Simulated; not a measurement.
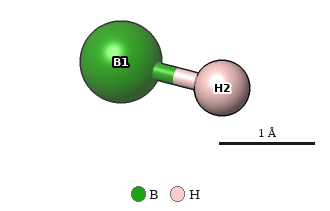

**Figure 1.** The starting structure (ball-and-stick view, seen at a tilt; atoms are numbered from 1 in the order of the input). Bond lengths as drawn: B–H 1.21 Å.

Geometry relaxation of BH

BH, computed with wB97X-V/def2-SVP, RKS.

Figures and captions count atoms from 1; the log counts them from 0 in places.

**Input**
```yaml
crystal:
  periodic: [false, false, false]
  atoms:
    - {symbol: B, position_ang: [-1.319600, -1.025700, -0.172900]}
    - {symbol: H, position_ang: [-1.628500, -0.474200, -1.201600]}
basis:
  gaussian:
    orbitals: def2-SVP
hamiltonian:
  xc: {name: wB97X-V}
relax: {}
```

Run as:
```bash
dft run job.yaml --threads 1 --pin off --max-ram 3480MiB --events-out events.jsonl --progress --plain --runs-dir runs
```

**Log**
```
The last accepted step is kept in runs//last_step.txt (removed where the run ends without a failure and the disk answers)
Functional definition: wB97X-V
  name "wB97X-V"
  parameter omega = 0.3/bohr
  parameter cx = 0.167
  parameter cx1 = 0.603
  parameter cx2 = 1.194
  parameter css0 = 0.556
  parameter css1 = -0.257
  parameter cos0 = 1.219
  parameter cos1 = -1.850
  parameter b = 6.0
  parameter c = 0.01
  exchange = spin_sum(e_x_unif_sr(omega)*poly(b97_u_x, 1 - cx, cx1, cx2)) + cx*exact_x_sr(omega) + exact_x_lr(omega)
  correlation = spin_sum(e_c_pw_same_spin*poly(b97_u_same, css0, css1))
      + integral(e_c_pw_opposite_spin*poly(b97_u_opposite, cos0, cos1)) + vv10(b, c)
216 factors; integrals over basis functions are off by at most 5.8e-4 eV
67 factors; integrals over basis functions are off by at most 4.4e-6 eV
mean field evaluation 1: about -687.1068 eV, gradient 5.3e0 eV
mean field evaluation 2: about -687.2349 eV, gradient 1.1e0 eV
mean field evaluation 4: about -687.2417 eV, gradient 2.8e-1 eV
mean field evaluation 8: about -687.2425 eV, gradient 6.5e-4 eV
mean field -687.24252105 eV, -25.2556968191 hartree, gradient 6.9e-5 eV, S^2 0.000000; 0 other end points of the search recorded, 0 dependent functions left out
the calculation of the forces begins
reference -687.24251992 eV, -25.2556967774 hartree; 3, 3 occupied and 16, 16 virtual orbitals, 216 factors
relax step   1: F+E_penalty+E_count = -687.24252105 eV  Δ(F+E_penalty+E_count) = +0.000e0 eV  max|allowed force component| = 7.613e-1 eV/Å  Δτ_max = 0.0000 Å  (20 SCF iters, accepted)
these checks for a lower state are left out or cut short: starts, cluster_reference, orbital_swaps, neighbouring_geometries, increment
216 factors; integrals over basis functions are off by at most 6.5e-4 eV
67 factors; integrals over basis functions are off by at most 4.4e-6 eV
mean field evaluation 16: about -687.2585 eV, gradient 2.3e-4 eV
mean field -687.25851581 eV, -25.2562846155 hartree, gradient 9.1e-6 eV, S^2 0.000000; 0 other end points of the search recorded, 0 dependent functions left out
the calculation of the forces begins
reference -687.25851468 eV, -25.2562845738 hartree; 3, 3 occupied and 16, 16 virtual orbitals, 216 factors
relax step   2: F+E_penalty+E_count = -687.25851581 eV  Δ(F+E_penalty+E_count) = -1.599e-2 eV  max|allowed force component| = 2.262e-1 eV/Å  Δτ_max = 0.0140 Å  (24 SCF iters, accepted)
these checks for a lower state are left out or cut short: starts, cluster_reference, orbital_swaps, neighbouring_geometries, increment
216 factors; integrals over basis functions are off by at most 6.9e-4 eV
67 factors; integrals over basis functions are off by at most 4.4e-6 eV
mean field -687.26022773 eV, -25.2563475273 hartree, gradient 1.3e-5 eV, S^2 0.000000; 0 other end points of the search recorded, 0 dependent functions left out
the calculation of the forces begins
reference -687.26022659 eV, -25.2563474856 hartree; 3, 3 occupied and 16, 16 virtual orbitals, 216 factors
relax step   3: F+E_penalty+E_count = -687.26022773 eV  Δ(F+E_penalty+E_count) = -1.712e-3 eV  max|allowed force component| = 1.102e-2 eV/Å  Δτ_max = 0.0062 Å  (18 SCF iters, accepted)
these checks for a lower state are left out or cut short: starts, cluster_reference, orbital_swaps, neighbouring_geometries, increment
216 factors; integrals over basis functions are off by at most 6.9e-4 eV
67 factors; integrals over basis functions are off by at most 4.4e-6 eV
mean field -687.26023198 eV, -25.2563476834 hartree, gradient 2.1e-5 eV, S^2 0.000000; 0 other end points of the search recorded, 0 dependent functions left out
the calculation of the forces begins
reference -687.26023084 eV, -25.2563476417 hartree; 3, 3 occupied and 16, 16 virtual orbitals, 216 factors
relax step   4: F+E_penalty+E_count = -687.26023198 eV  Δ(F+E_penalty+E_count) = -4.248e-6 eV  max|allowed force component| = 1.134e-4 eV/Å  Δτ_max = 0.0003 Å  (15 SCF iters, accepted)
216 factors; integrals over basis functions are off by at most 6.9e-4 eV
67 factors; integrals over basis functions are off by at most 4.4e-6 eV
mean field evaluation 32: about -687.2633 eV, gradient 4.0e-2 eV
```

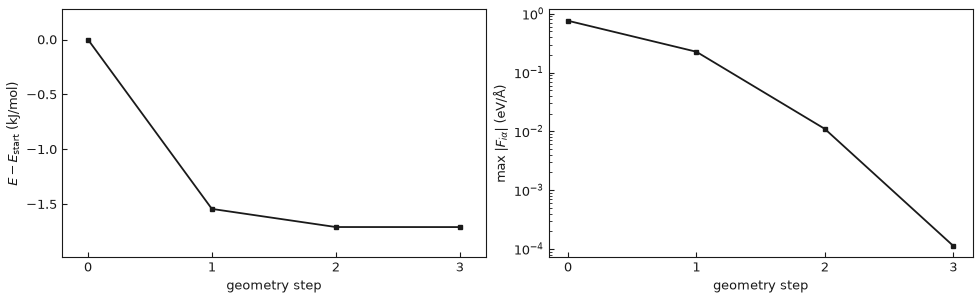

**Figure 2.** Progress of the relaxation, step by step (the first geometry is step 0 here and step 1 in the log).

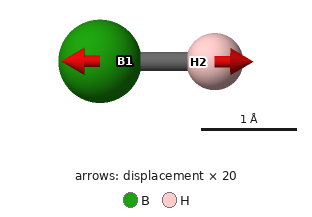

**Figure 3.** The starting structure with the displacements as red arrows, magnified 20 times (ball-and-stick view, seen at a tilt). The two geometries are laid on each other by the best rigid fit. Over 3 geometry steps the energy falls by 1.71 kJ/mol. Largest force component: 0.76 eV/Å at the start, 0.00011 eV/Å at the end. The largest moves after the best rigid fit, 0.021 Å, are those of B1 and H2. By element the largest moves are H 0.021 Å, B 0.021 Å. Among the contacts that change: B1–H2 1.207 → 1.248 Å. (Atoms are counted from 1 in the order of the input.)

```
mean field -687.26023198 eV, -25.2563476834 hartree, gradient 2.1e-5 eV, S^2 0.000000; 1 other end points of the search recorded, 0 dependent functions left out
the calculation of the forces begins
reference -687.26023084 eV, -25.2563476417 hartree; 3, 3 occupied and 16, 16 virtual orbitals, 216 factors
Total energy: -687.26023084 eV, -25.2563476417 hartree
Atom 0 at    -1.314354    -1.035066    -0.155429 Å, force     0.000034    -0.000061     0.000113 eV/Å
Atom 1 at    -1.633746    -0.464834    -1.219071 Å, force    -0.000034     0.000061    -0.000113 eV/Å
Dipole moment:    -0.088495     0.157996    -0.294706 e Å
```

**Trajectory as extended XYZ (Å, eV, eV/Å), 4 frames, from step=1 to step=4**
```
2
Properties=species:S:1:pos:R:3:forces:R:3 step=1 energy=-687.24252
B    -1.3196   -1.0257   -0.1729    0.2286  -0.4082   0.7613
H    -1.6285   -0.4742   -1.2016   -0.2286   0.4082  -0.7613
2
Properties=species:S:1:pos:R:3:forces:R:3 step=2 energy=-687.25852
B    -1.3160   -1.0321   -0.1610    0.0679  -0.1212   0.2262
H    -1.6321   -0.4678   -1.2135   -0.0679   0.1212  -0.2262
2
Properties=species:S:1:pos:R:3:forces:R:3 step=3 energy=-687.26023
B    -1.3144   -1.0349   -0.1557    0.0033  -0.0059   0.0110
H    -1.6337   -0.4650   -1.2188   -0.0033   0.0059  -0.0110
2
Properties=species:S:1:pos:R:3:forces:R:3 step=4 energy=-687.26023
B    -1.3144   -1.0351   -0.1554    0.0000  -0.0001   0.0001
H    -1.6337   -0.4648   -1.2191    0.0000   0.0001  -0.0001
```

**Key numbers**

- outcome: converged
- total energy: −25.256348 hartree
- basis functions: 19
- largest force: 0.000 eV/Å
- SCF solution under orbital rotations: stable
- dipole moment: 1.66 D
- hardware: 1 thread of Arm Neoverse V1, 24 GiB of memory available, shared host
- wall time: 2.6 s
- peak memory: 0.086 GiB
